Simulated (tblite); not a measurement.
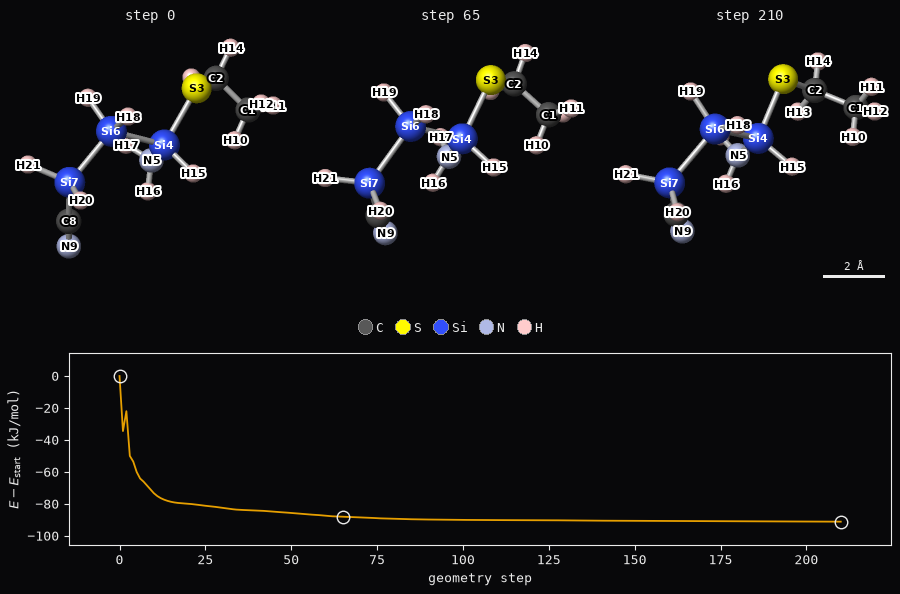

Frames of a relaxation of C₃H₁₂N₂SSi₃, marked on the history of the run. A ball-and-stick model, seen from a free direction.

Theory: GFN2-xTB geometry optimisation, gas phase in tblite. 

### What happens along the run?

After 210 geometry steps the energy has fallen by 91.1 kJ/mol. H13 moves most after the best rigid fit: 1.15 Å. Largest moves by element: H 1.15 Å, S 0.75 Å, N 0.73 Å, C 0.53 Å, Si 0.38 Å. Near-neighbour distances that change, for instance: Si6–Si7 2.196 → 2.326 Å, Si4–Si6 2.206 → 2.326 Å, Si7–C8 1.793 → 1.869 Å, Si4–N5 1.792 → 1.722 Å. Among the angles between lasting bonds that change: C2–S3–Si4 114.1° → 101.7°, Si6–Si7–H21 107.2° → 118.9°, Si6–Si7–C8 115.4° → 104.9°. Among other motions, groups turn about S3–Si4 by about 40°, Si4–N5 by about 30°. The run took 11 s on 1 thread of Intel(R) Xeon(R) Processor @ 2.50GHz, with other jobs on the host. From step 0 to 65: N9 moves most (0.75 Å), energy −88.0 kJ/mol. From step 65 to 210: H10 moves most (0.84 Å), energy −3.09 kJ/mol.

| step | E − E(0), kJ/mol |
| --- | --- |
| 0 | 0.00 |
| 1 | -34.44 |
| 2 | -21.97 |
| 3 | -49.97 |
| 4 | -53.51 |
| 5 | -60.02 |
| 6 | -64.11 |
| 7 | -66.06 |
| 8 | -68.49 |
| 9 | -71.00 |
| 10 | -73.30 |
| 21 | -80.10 |
| 31 | -82.76 |
| 42 | -84.36 |
| 52 | -86.02 |
| 63 | -87.85 |
| 73 | -88.67 |
| 84 | -89.56 |
| 94 | -89.88 |
| 105 | -90.09 |
| 115 | -90.16 |
| 126 | -90.25 |
| 136 | -90.43 |
| 147 | -90.56 |
| 157 | -90.62 |
| 168 | -90.71 |
| 178 | -90.78 |
| 189 | -90.88 |
| 199 | -91.03 |
| 210 | -91.11 |
